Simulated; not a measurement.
# La₄YbNi₁₀P₁₀: single-point calculation (part 1 of 2)

- system: La₄YbNi₁₀P₁₀ (25 atoms in the cell)
- method: DFT PBEsol, scalar-relativistic, plane waves, PAW, spin-polarised

It belongs to a series of runs on one base structure; here: search for the state of the open shells. Figures and captions count atoms from 1; the log counts them from 0 in places.

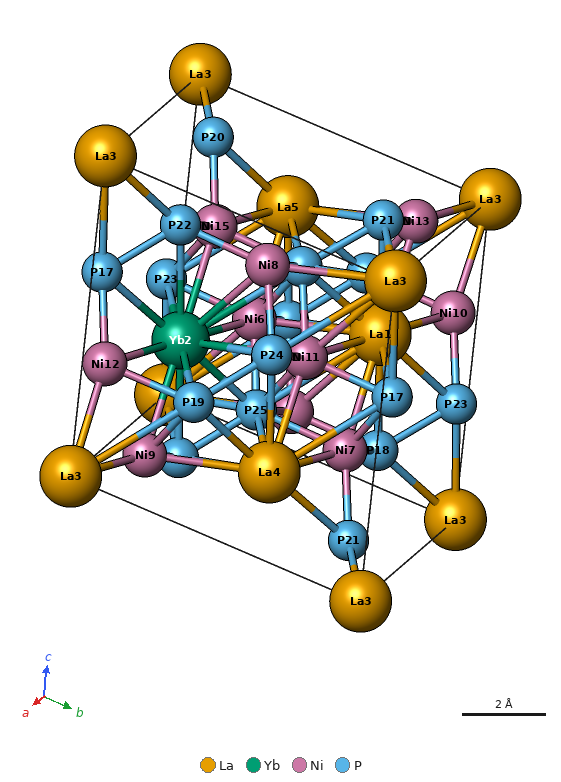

*The structure (ball-and-stick view of the cell of the calculation, seen slightly off an axis; atoms are numbered from 1 in the order of the input). An atom can appear more than once, as a periodic image.*

Input:
```yaml
crystal:
  lattice:
    - [1.9642535348, -5.8927606043, -4.7335985546]
    - [5.8927606043, 1.9642535348, 4.7335985546]
    - [-5.8927606043, -1.9642535348, 4.7335985546]
  atoms:
    - { symbol: La, position: [0.3987893256, 0.8010770738, 0.6040633268] }
    - { symbol: Yb, position: [0.6003483969, 0.2025397447, 0.4040166225], spin: 1.0 }
    - { symbol: La, position: [1.0023572353, 0.0029258857, 0.0039521707] }
    - { symbol: La, position: [0.7951297833, 0.5969516072, 0.1960400876] }
    - { symbol: La, position: [0.1999734221, 0.3945775796, 0.7943499778] }
    - { symbol: Ni, position: [0.3019599731, 0.353606102, 0.4521277834] }
    - { symbol: Ni, position: [0.5020075592, 0.7558215659, 0.2516833919] }
    - { symbol: Ni, position: [0.8987689707, 0.546944036, 0.848426276] }
    - { symbol: Ni, position: [0.6990249348, 0.1533458144, 0.0517364168] }
    - { symbol: Ni, position: [0.0996655861, 0.9487002944, 0.6524881988] }
    - { symbol: Ni, position: [0.698370783, 0.6483455384, 0.5491777395] }
    - { symbol: Ni, position: [0.8958824871, 0.0455408362, 0.3443673733] }
    - { symbol: Ni, position: [0.3036651379, 0.8507252304, 0.9527963806] }
    - { symbol: Ni, position: [0.0978341202, 0.4511141659, 0.1498850139] }
    - { symbol: Ni, position: [0.4983148531, 0.2465302266, 0.7508716831] }
    - { symbol: P, position: [0.5962196067, 0.5749166484, 0.7781079086] }
    - { symbol: P, position: [0.79671187, 0.9752856285, 0.5783674389] }
    - { symbol: P, position: [0.2011197021, 0.778477404, 0.1830599904] }
    - { symbol: P, position: [0.0022514059, 0.3816783132, 0.3826525853] }
    - { symbol: P, position: [0.3986311213, 0.180088306, 0.9775624389] }
    - { symbol: P, position: [0.6048094761, 0.8286276621, 0.0244479718] }
    - { symbol: P, position: [0.7998622781, 0.2170445435, 0.8206757517] }
    - { symbol: P, position: [0.1969821907, 0.0198010722, 0.4210149926] }
    - { symbol: P, position: [-0.0005296018, 0.6211173714, 0.6234957417] }
    - { symbol: P, position: [0.4001311684, 0.4200232934, 0.2202937689] }
basis:
  ecutwfc: 420
kpoints:
  mp_grid: { grid: [1, 1, 1], shift: [0.0, 0.0, 0.0] }
hamiltonian:
  xc: pbesol
scf:
  occupations: { method: gaussian, width: 0.05 }
output:
  forces: true
  stress: true
  eigenvalues: true
  populations: true
  hubbard: { sites: [{ species: Yb, l: f }] }
magnetization:
  spin_polarized: true
```

Launch command:
```bash
dft run input.yaml --threads 8 --pin off --max-ram 14336MiB --backend cpu --events-out ev --progress --plain --runs-dir out
```

What the program printed:
```
Warning: where an SCF of this run starts from atoms to list the orders of its open shells, Yb (site 1, from 0) starts with 0.44 μB on its 4f shell and 0.44 μB on its 5d shell, in the place of the 1.00 μB that the deck gives it: its open shells can hold no more by Hund's first rule. To start from spheres of the given moment, type scf.initial_density.shell_occupations: []
La: projections on atomic orbitals take those of the free atom [Kr 4d10] 4f0 5s2 5p6 5d1 6s2, of charge +0.00 (hamiltonian.pseudopotentials.projection_atoms); the dataset's partial waves leave at most 1.9e-5 of an orbital's norm unspanned inside its sphere
Yb: projections on atomic orbitals take those of the free atom [Kr 4d10] 4f14 5s2 5p6 5d0 6s2, of charge +0.00 (hamiltonian.pseudopotentials.projection_atoms); the dataset's partial waves leave at most 1.5e-4 of an orbital's norm unspanned inside its sphere
Engine: dft, aarch64-unknown-linux-gnu
Pseudopotentials: kind: paw
Pseudopotential: La, paw, valence charge 11, recommended cutoff 420 eV (normal), La.paw
Pseudopotential: Yb, paw, valence charge 24, recommended cutoff 420 eV (normal), Yb.paw
Pseudopotential: Ni, paw, valence charge 18, recommended cutoff 420 eV (normal), Ni.paw
Pseudopotential: P, paw, valence charge 5, recommended cutoff 420 eV (normal), P.paw
Functional definition: PBEsol
  exchange = pbesol_x
  correlation = pbesol_c
Crystal: 25 atoms, lattice volume = 365.272 Å³
Basis set: ecut = 420 eV, 7155 PW (Γ), exchange–correlation on 108×108×108 points (8 copies of the dense FFT grid, shifted against one another)
Bands: 180, of which v1, the nominal top of the filled ones, is band 149 counted from 1 (148 counted from 0)
Symmetry: 1 space group operations
Space group: P1 (ITA 1), of the structure as read, at distance tolerance 7.1e-5 Å
Magnetic group: BNS 1.1 (UNI 1), of the structure as read, at distance tolerance 7.1e-5 Å
k-points: 1
Non-local potential: La, projectors of the file, l = 0: 3, l = 1: 2, l = 2: 2, l = 3: 3
Non-local potential: Yb, projectors of the file, l = 0: 3, l = 1: 2, l = 2: 2, l = 3: 3
Non-local potential: Ni, projectors of the file, l = 0: 3, l = 1: 2, l = 2: 3, l = 3: 1
Non-local potential: P, projectors of the file, l = 0: 2, l = 1: 2, l = 2: 2
PAW form: soft (Blöchl's): semilocal exchange-correlation on the pseudo side does not see the compensation charge
PAW frozen core: La, regenerated for the run's functional, and the local potential with it (the file was generated under x = pbe(κ = 0.804, μ = 0.2195149727645171), c = pbe(β = 0.06672455060314922))
PAW frozen core: Yb, regenerated for the run's functional, and the local potential with it (the file was generated under x = pbe(κ = 0.804, μ = 0.2195149727645171), c = pbe(β = 0.06672455060314922))
PAW frozen core: Ni, regenerated for the run's functional, and the local potential with it (the file was generated under x = pbe(κ = 0.804, μ = 0.2195149727645171), c = pbe(β = 0.06672455060314922))
PAW frozen core: P, regenerated for the run's functional, and the local potential with it (the file was generated under x = pbe(κ = 0.804, μ = 0.2195149727645171), c = pbe(β = 0.06672455060314922))
PAW one-centre angular grid: La, 590 points (default); XC on 64 Gauss nodes
PAW one-centre angular grid: Yb, 590 points (default); XC on 64 Gauss nodes
PAW one-centre angular grid: Ni, 590 points (default); XC on 64 Gauss nodes
PAW one-centre angular grid: P, 110 points (default); XC on 64 Gauss nodes
Initial density: superposition of atomic densities (chi_scale 0.1, normalization cell, long waves kept (reshape's long-wave potential 0.02 eV rms))
Starting moments: Σ|m| = 1 μB on 1 of 25 sites
Initial wavefunctions: pseudopotential atomic-orbital guess
Functional: x = pbesol(κ = 0.804, μ = 0.12345679012345678), c = pbesol(β = 0.046)
SCF iter   1: F=—  HF=-100885.052093 eV  |F-HF|=—  |Δ(HF+E_count)|=         —  Δρ=3.82e-1 (↑3.82e-1 ↓3.61e-1)  dr2=2.70e3  dr2_m=7.72e-1  M=1.481 μB ∫|m|=1.712 μB  β_m=0.30  ethr=3.10e-3  ⟨swp⟩=7.0  Hψ=1726  notcnv=0
Mixer restart at iter 1: flushing history
preconditioner: auto → Kerker (q_TF=auto, 2.637 Å⁻¹)  [metal: Δε(μ)=0.008 eV  Ē_g=6.774 eV  σ=0.050 eV  W_gap=0.09  n_scr=118 (ndim 8)  ℏωp=28.0 eV  f_vac=0.000  D(μ)=61.59/eV (n_scr^D=1040)]
spin=Collinear: Kerker preconditioning applied to the charge; magnetization (m = ρ↑ − ρ↓) channel mixes plain (no charge-response kernel on spin).
SCF iter   2: F=—  HF=-103788.781780 eV  |F-HF|=—  |Δ(HF+E_count)|=    2.90e3  Δρ=1.60e-1 (↑1.60e-1 ↓1.47e-1)  dr2=5.65e2  dr2_m=2.95e0  M=4.000 μB ∫|m|=4.319 μB  β_m=0.25  ethr=3.10e-3  ⟨swp⟩=19.0  Hψ=3770  notcnv=0  defer=29
SCF iter   3: F=—  HF=-103756.181742 eV  |F-HF|=—  |Δ(HF+E_count)|=    3.26e1  Δρ=1.02e-1 (↑1.02e-1 ↓3.58e-2)  dr2=3.58e1  dr2_m=6.16e0  M=6.393 μB ∫|m|=6.412 μB  β_m=0.56  ethr=3.10e-3  ⟨swp⟩=12.0  Hψ=1449  notcnv=0  defer=44
SCF iter   4: F=—  HF=-103768.265554 eV  |F-HF|=—  |Δ(HF+E_count)|=    1.21e1  Δρ=4.55e-2 (↑4.55e-2 ↓2.14e-2)  dr2=5.82e0  dr2_m=2.49e0  M=7.255 μB ∫|m|=7.295 μB  β_m=0.69  ethr=3.10e-3  ⟨swp⟩=4.0  Hψ=993  notcnv=0  defer=44
SCF iter   5: F=—  HF=-103776.131242 eV  |F-HF|=—  |Δ(HF+E_count)|=         —  Δρ=5.52e-2 (↑4.24e-2 ↓5.52e-2)  dr2=2.49e1  dr2_m=3.19e-1  M=4.585 μB ∫|m|=4.693 μB  β_m=0.69  ethr=1.95e-3  ⟨swp⟩=4.5  Hψ=723  notcnv=0  defer=45
Mixer restart at iter 5: flushing history
SCF iter   6: F=—  HF=-103795.278411 eV  |F-HF|=—  |Δ(HF+E_count)|=    1.91e1  Δρ=7.65e-2 (↑6.40e-2 ↓7.65e-2)  dr2=4.42e1  dr2_m=2.26e-1  M=6.328 μB ∫|m|=6.436 μB  β_m=0.40  ethr=1.95e-3  ⟨swp⟩=19.0  Hψ=2048  notcnv=0  defer=44
SCF iter   7: F=—  HF=-103787.073375 eV  |F-HF|=—  |Δ(HF+E_count)|=    8.21e0  Δρ=2.01e-2 (↑8.18e-3 ↓2.01e-2)  dr2=1.73e0  dr2_m=2.22e-1  M=6.149 μB ∫|m|=6.208 μB  β_m=0.71  ethr=1.95e-3  ⟨swp⟩=7.5  Hψ=1131  notcnv=0  defer=44
SCF iter   8: F=—  HF=-103790.365779 eV  |F-HF|=—  |Δ(HF+E_count)|=    3.29e0  Δρ=2.70e-2 (↑8.92e-3 ↓2.70e-2)  dr2=3.42e0  dr2_m=4.87e-1  M=5.565 μB ∫|m|=5.643 μB  β_m=0.75  ethr=5.81e-4  ⟨swp⟩=5.0  Hψ=748  notcnv=0  defer=45
SCF iter   9: F=—  HF=-103793.739458 eV  |F-HF|=—  |Δ(HF+E_count)|=    3.37e0  Δρ=1.94e-2 (↑7.86e-3 ↓1.94e-2)  dr2=1.58e0  dr2_m=3.96e-1  M=5.051 μB ∫|m|=5.159 μB  β_m=0.93  ethr=5.81e-4  ⟨swp⟩=7.0  Hψ=906  notcnv=0  defer=43
SCF iter  10: F=—  HF=-103795.504706 eV  |F-HF|=—  |Δ(HF+E_count)|=    1.77e0  Δρ=2.93e-2 (↑2.16e-2 ↓2.93e-2)  dr2=6.04e0  dr2_m=2.51e-1  M=4.500 μB ∫|m|=4.601 μB  β_m=0.37  ethr=5.29e-4  ⟨swp⟩=8.5  Hψ=826  notcnv=0  defer=43  recentre
SCF iter  11: F=—  HF=-103793.835769 eV  |F-HF|=—  |Δ(HF+E_count)|=    1.67e0  Δρ=1.12e-2 (↑6.16e-3 ↓1.12e-2)  dr2=8.00e-1  dr2_m=3.74e-2  M=4.741 μB ∫|m|=4.831 μB  β_m=0.48  ethr=5.29e-4  ⟨swp⟩=6.5  Hψ=881  notcnv=0  defer=45
SCF iter  12: F=—  HF=-103795.863448 eV  |F-HF|=—  |Δ(HF+E_count)|=    2.03e0  Δρ=5.85e-3 (↑5.85e-3 ↓4.84e-3)  dr2=9.37e-2  dr2_m=8.04e-2  M=4.000 μB ∫|m|=4.090 μB  β_m=0.61  ethr=2.69e-4  ⟨swp⟩=13.5  Hψ=1165  notcnv=0  defer=44
SCF iter  13: F=—  HF=-103795.868120 eV  |F-HF|=—  |Δ(HF+E_count)|=   4.67e-3  Δρ=4.61e-3 (↑4.61e-3 ↓2.36e-3)  dr2=1.18e-1  dr2_m=9.70e-3  M=3.999 μB ∫|m|=4.075 μB  β_m=0.80  ethr=3.14e-5  ⟨swp⟩=5.0  Hψ=1006  notcnv=0  defer=44
SCF iter  14: F=—  HF=-103795.889281 eV  |F-HF|=—  |Δ(HF+E_count)|=   2.12e-2  Δρ=3.10e-3 (↑2.67e-3 ↓3.10e-3)  dr2=3.45e-2  dr2_m=2.36e-2  M=4.000 μB ∫|m|=4.082 μB  β_m=0.72  ethr=3.14e-5  ⟨swp⟩=5.0  Hψ=647  notcnv=0  defer=42
SCF iter  15: F=—  HF=-103795.889529 eV  |F-HF|=—  |Δ(HF+E_count)|=   2.48e-4  Δρ=1.29e-3 (↑1.29e-3 ↓1.21e-3)  dr2=1.20e-2  dr2_m=1.55e-3  M=4.000 μB ∫|m|=4.078 μB  β_m=0.53  ethr=1.16e-5  ⟨swp⟩=4.5  Hψ=737  notcnv=0  defer=42
SCF iter  16: F=—  HF=-103795.884329 eV  |F-HF|=—  |Δ(HF+E_count)|=   5.20e-3  Δρ=1.08e-3 (↑7.97e-4 ↓1.08e-3)  dr2=8.46e-3  dr2_m=2.75e-4  M=4.000 μB ∫|m|=4.078 μB  β_m=0.41  ethr=4.03e-6  ⟨swp⟩=6.5  Hψ=763  notcnv=0  defer=41
SCF iter  17: F=—  HF=-103795.888333 eV  |F-HF|=—  |Δ(HF+E_count)|=   4.00e-3  Δρ=6.92e-4 (↑5.50e-4 ↓6.92e-4)  dr2=6.18e-4  dr2_m=1.21e-3  M=4.000 μB ∫|m|=4.079 μB  β_m=0.42  ethr=2.84e-6  ⟨swp⟩=5.0  Hψ=744  notcnv=0  defer=40
SCF iter  18: F=—  HF=-103795.888259 eV  |F-HF|=—  |Δ(HF+E_count)|=   7.33e-5  Δρ=2.00e-4 (↑2.00e-4 ↓1.80e-4)  dr2=1.59e-4  dr2_m=7.44e-5  M=4.000 μB ∫|m|=4.079 μB  β_m=0.71  ethr=2.07e-7  ⟨swp⟩=5.0  Hψ=931  notcnv=0  defer=40
SCF iter  19: F=—  HF=-103795.888383 eV  |F-HF|=—  |Δ(HF+E_count)|=   1.24e-4  Δρ=3.01e-4 (↑2.59e-4 ↓3.01e-4)  dr2=4.51e-4  dr2_m=1.21e-4  M=4.000 μB ∫|m|=4.080 μB  β_m=0.60  ethr=5.35e-8  ⟨swp⟩=4.0  Hψ=841  notcnv=0  defer=37  recentre
SCF iter  20: F=—  HF=-103795.888349 eV  |F-HF|=—  |Δ(HF+E_count)|=   3.49e-5  Δρ=5.71e-5 (↑4.13e-5 ↓5.71e-5)  dr2=2.63e-5  dr2_m=6.73e-7  M=4.000 μB ∫|m|=4.081 μB  β_m=0.66  ethr=5.35e-8  ⟨swp⟩=3.5  Hψ=707  notcnv=0  defer=37
SCF iter  21: F=—  HF=-103795.888356 eV  |F-HF|=—  |Δ(HF+E_count)|=   7.63e-6  Δρ=6.31e-5 (↑6.31e-5 ↓4.94e-5)  dr2=3.04e-5  dr2_m=5.70e-7  M=4.000 μB ∫|m|=4.081 μB  β_m=0.66  ethr=8.82e-9  ⟨swp⟩=3.0  Hψ=727  notcnv=0  defer=37
SCF iter  22: F=—  HF=-103795.888356 eV  |F-HF|=—  |Δ(HF+E_count)|=   2.03e-7  Δρ=2.86e-5 (↑2.43e-5 ↓2.86e-5)  dr2=5.99e-6  dr2_m=2.18e-7  M=4.000 μB ∫|m|=4.081 μB  β_m=0.61  ethr=8.82e-9  ⟨swp⟩=2.0  Hψ=614  notcnv=0  defer=37
SCF iter  23: F=—  HF=-103795.888356 eV  |F-HF|=—  |Δ(HF+E_count)|=   2.07e-7  Δρ=1.56e-5 (↑1.56e-5 ↓1.52e-5)  dr2=2.54e-6  dr2_m=9.72e-8  M=4.000 μB ∫|m|=4.081 μB  β_m=0.57  ethr=2.01e-9  ⟨swp⟩=2.5  Hψ=655  notcnv=0  defer=37
SCF iter  24: F=—  HF=-103795.888356 eV  |F-HF|=—  |Δ(HF+E_count)|=   1.50e-7  Δρ=1.07e-5 (↑1.07e-5 ↓5.52e-6)  dr2=9.64e-7  dr2_m=4.11e-8  M=4.000 μB ∫|m|=4.081 μB  β_m=0.62  ethr=8.51e-10  ⟨swp⟩=2.0  Hψ=658  notcnv=0  defer=37
SCF iter  25: F=—  HF=-103795.888357 eV  |F-HF|=—  |Δ(HF+E_count)|=   3.91e-7  Δρ=7.73e-6 (↑7.66e-6 ↓7.73e-6)  dr2=6.68e-7  dr2_m=1.39e-8  M=4.000 μB ∫|m|=4.081 μB  β_m=0.54  ethr=3.24e-10  ⟨swp⟩=4.0  Hψ=619  notcnv=0  defer=37
SCF iter  26: F=—  HF=-103795.888357 eV  |F-HF|=—  |Δ(HF+E_count)|=   6.47e-8  Δρ=3.33e-6 (↑3.18e-6 ↓3.33e-6)  dr2=1.86e-7  dr2_m=1.55e-9  M=4.000 μB ∫|m|=4.081 μB  β_m=0.62  ethr=2.24e-10  ⟨swp⟩=2.0  Hψ=636  notcnv=0  defer=37
SCF iter  27: F=—  HF=-103795.888357 eV  |F-HF|=—  |Δ(HF+E_count)|=   9.43e-9  Δρ=3.38e-6 (↑2.85e-6 ↓3.38e-6)  dr2=1.15e-7  dr2_m=6.94e-10  M=4.000 μB ∫|m|=4.081 μB  β_m=0.47  ethr=6.23e-11  ⟨swp⟩=3.0  Hψ=682  notcnv=0  defer=37
SCF iter  28: F=—  HF=-103795.888357 eV  |F-HF|=—  |Δ(HF+E_count)|=   2.03e-8  Δρ=1.38e-6 (↑1.38e-6 ↓1.24e-6)  dr2=2.23e-8  dr2_m=4.22e-10  M=4.000 μB ∫|m|=4.081 μB  β_m=0.52  ethr=3.87e-11  ⟨swp⟩=3.5  Hψ=696  notcnv=0  defer=37
SCF iter  29: F=—  HF=-103795.888357 eV  |F-HF|=—  |Δ(HF+E_count)|=   4.50e-9  Δρ=6.63e-7 (↑5.38e-7 ↓6.63e-7)  dr2=5.48e-9  dr2_m=1.49e-10  M=4.000 μB ∫|m|=4.081 μB  β_m=0.76  ethr=7.50e-12  ⟨swp⟩=2.5  Hψ=661  notcnv=0  defer=37
SCF iter  30: F=—  HF=-103795.888357 eV  |F-HF|=—  |Δ(HF+E_count)|=   5.78e-9  Δρ=1.17e-6 (↑1.13e-6 ↓1.17e-6)  dr2=1.31e-8  dr2_m=4.10e-11  M=4.000 μB ∫|m|=4.081 μB  β_m=0.58  ethr=1.84e-12  ⟨swp⟩=3.5  Hψ=708  notcnv=0  defer=37  recentre
SCF iter  31: F=—  HF=-103795.888357 eV  |F-HF|=—  |Δ(HF+E_count)|=  3.35e-10  Δρ=4.32e-7 (↑4.32e-7 ↓4.04e-7)  dr2=1.88e-9  dr2_m=4.04e-11  M=4.000 μB ∫|m|=4.081 μB  β_m=0.52  ethr=1.84e-12  ⟨swp⟩=2.0  Hψ=651  notcnv=0  defer=37
SCF iter  32: F=-103795.888357 eV  HF=-103795.888357 eV  |F-HF|=2.11e-8  |Δ(HF+E_count)|=   2.08e-9  Δρ=1.13e-6 (↑1.13e-6 ↓1.05e-6)  dr2=1.75e-8  dr2_m=1.21e-10  M=4.000 μB ∫|m|=4.081 μB  ethr=1.00e-12  ⟨swp⟩=16.5  Hψ=2754  notcnv=0
SCF 1 converged in 32 iterations: F = -103795.888357 eV  dr2 = 1.75e-8
  greatest PAW one-centre occupation: 1.001 electrons in one spin orbital (limit 2), on the Ni atom at site 13 (counted from 0), in its partial waves of l = 1
```

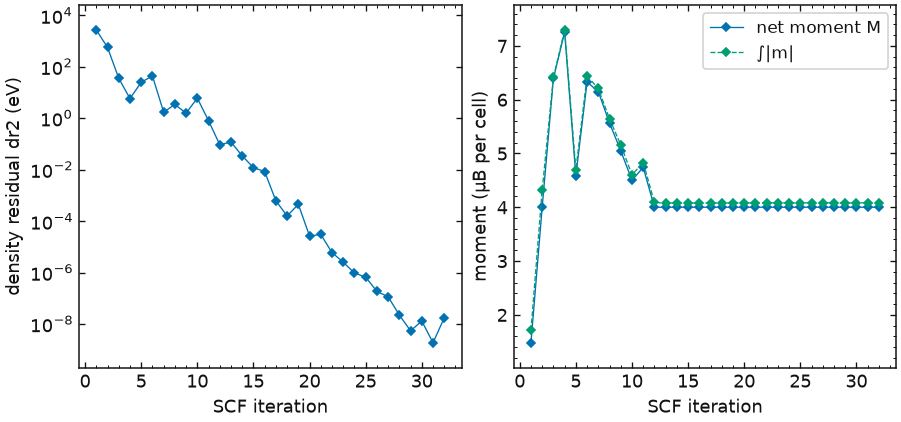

*Convergence of the self-consistent field: density residual dr2 and magnetic moment against the SCF iteration.*

The residual falls unevenly and jumps up by a factor of two or more 5 times on the way down. The net moment goes from 1.5 to 4.0 μB per cell, with excursions between 1.5 and 7.3 on the way.

```
SCF converged after 32 iterations
Magnetization: 3.9996 μB (150.9998 up, 147.0002 down)
Absolute magnetization: 4.1132 μB (∫|ρ↑−ρ↓|, with the PAW one-centre terms)
Spin contamination: 0.0227 ħ² per cell (⟨S²⟩ above its minimum at these occupations)
Per-site moments (μB) at R_I (Å): [(0.03554774712902924, 1.2308136842478026), (0.020647235139681173, 1.2343913714533914), (0.03628363180896917, 1.230126078773301), (0.033643088511620636, 1.2280027695827103), (0.0378323409363896, 1.2206467924015525), (0.3127230707058252, 0.9404772482682755), (0.2604041455873658, 0.9416537445123513), (0.23564085925900605, 0.9460409763673265), (0.2574629011809078, 0.9446864246902172), (0.31502832154904725, 0.9472140983346793), (0.27344416665869886, 0.9481013373065715), (0.2648889078978462, 0.9252868377333175), (0.2199382289546399, 0.9457334586104937), (0.33371602583221255, 0.9436872087095968), (0.2719301243626592, 0.941785706213136), (0.06725407011976636, 0.9404772482682755), (0.05621450261410468, 0.9390784535692652), (0.0477827525533435, 0.9436872087095968), (0.06127830018790567, 0.9432675661196157), (0.048512264584606966, 0.9395649652883603), (0.054496573525368436, 0.9252868377333175), (0.05403144331416702, 0.9390784535692652), (0.058500343562401344, 0.9440219731309157), (0.047630324540899965, 0.9432675661196157), (0.062390530919455636, 0.9395649652883603)]
Free energy (F): -103795.888357 eV
Harris-Foulkes:  -103795.888357 eV  (|F-HF|=2.11e-8)
Internal energy: -103795.851038 eV  (E = F + TS)
E sigma→0 (E₀):  -103795.869697 eV
Entropy (-TS):   -0.037319 eV (-1.493 meV/atom)
Fermi energy:    15.438236 eV
```

Time and hardware: the PBEsol single point behind this (25 atoms in its input) needed 11 s of wall time on 8 threads of Arm Neoverse V2, with a peak memory of 0.83 GiB. The host was shared, and the program was a development build.
